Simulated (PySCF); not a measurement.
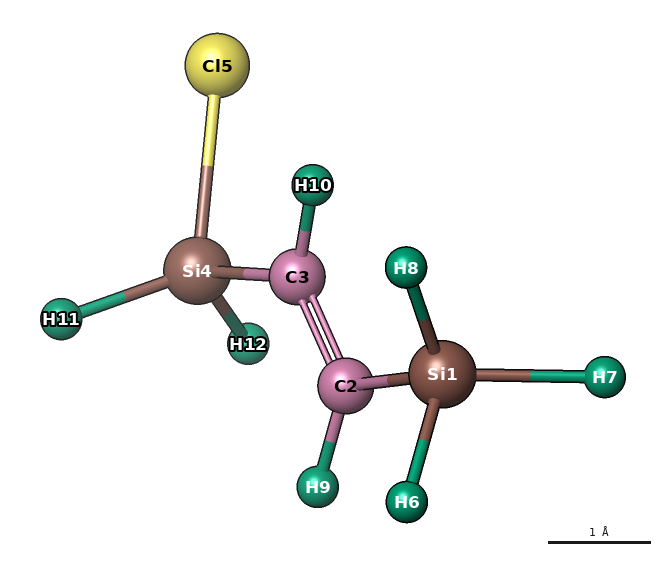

Orthographic view with a scale bar. Geometry: a frame of a GFN2-xTB molecular-dynamics simulation, not a minimum.

Write Cartesian coordinates in Å in the frame of the picture: x to the right, y up, z towards the viewer, origin at the mean of the atomic positions.

```xyz
12
C2H7ClSi2
Si   1.19  -0.52   1.90
C    0.24  -0.64   0.28
C   -0.24   0.44  -0.36
Si  -1.22   0.50  -1.95
Cl  -1.03   2.52  -2.50
H    0.84  -1.78   2.70
H    2.79  -0.55   1.76
H    0.83   0.53   2.87
H   -0.04  -1.63  -0.12
H   -0.09   1.34   0.22
H   -2.56   0.02  -1.57
H   -0.72  -0.22  -3.21
```

Cost: the PBE0/pcSseg-1 NMR shielding run behind this (12 atoms in its input) took 26 s of wall time on one thread (processor not recorded).
